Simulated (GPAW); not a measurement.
# Polarising 1T-HfSSe monolayer with a field along the normal

The dipole of the cell at several fields, atoms fixed. What does the strongest field give, and what length does the slope stand for?

Set-up. GPAW 26.7.0, plane waves (400 eV), PAW setups, PBE, 9×9 mesh, a dipole layer in the vacuum; geometry relaxed without an applied field with GPAW. The cell's area is 11.94 Å², and e/ε0 = 180.95 V Å.

What came out, but for one run:

```tsv
field (V/Å)	dipole (e Å)
−0.2	−0.0637
−0.1	−0.0312
−0.05	−0.0149
0.05	0.0176
0.1	0.0339
0.2	0.0665
0.3	?
```

**Question.** What is the dipole at 0.3 V/Å?

**Working.** A line through the 6 points has the slope α = 0.325 e Å per V/Å and the intercept p₀ = 0.0014 e Å (r.m.s. residual 2.7e−05). At 0.3 V/Å it gives p = 0.0014 + 0.325 × 0.3 = 0.0990 e Å; the run gives 0.0991 e Å, so the response stays linear to 0.0 % of the induced part. Dividing by ε0 and the area: α/(ε0 A) = 0.325 × 180.95 / 11.94 = 4.93 Å, against 3.02 Å between the outer nuclei. For a gapped layer this length is t(1 − 1/ε), so it fixes ε only once a thickness t is chosen.

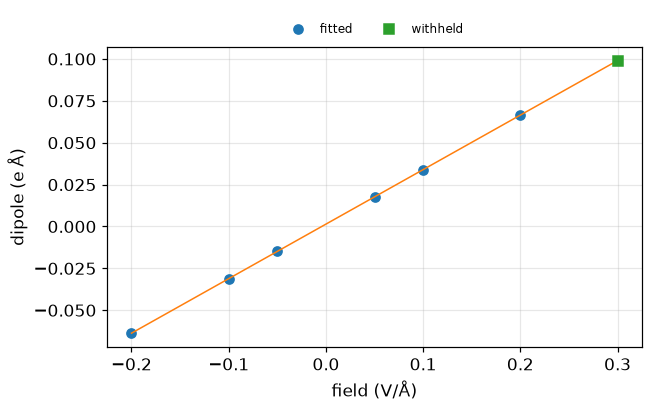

The line and the withheld run.

**Limits.** This is the electronic response alone; ions that move would add to it in polar layers. No run was spin-polarised, so magnetic states weren't tested. Spin-orbit coupling is left out, which matters for the heavier atoms here.

Wall times in the study that this comes from, which may hold more runs than are used here (GPAW, PBE, HfSeS, 3 atoms, k-mesh 9×9), all on 1 thread of Arm Neoverse V2, shared host:

| run | cutoff | runs | wall time |
| --- | --- | --- | --- |
| relaxation | 600 eV | 1 | 3.5 min |
| whole script | 400 eV | 8 | 19 to 65 s each |

[Logs are printed without paths, hosts, clocks, repeated set-up lines and the standing remarks that a program may print on its own settings, such as how far it seeks lower states.]
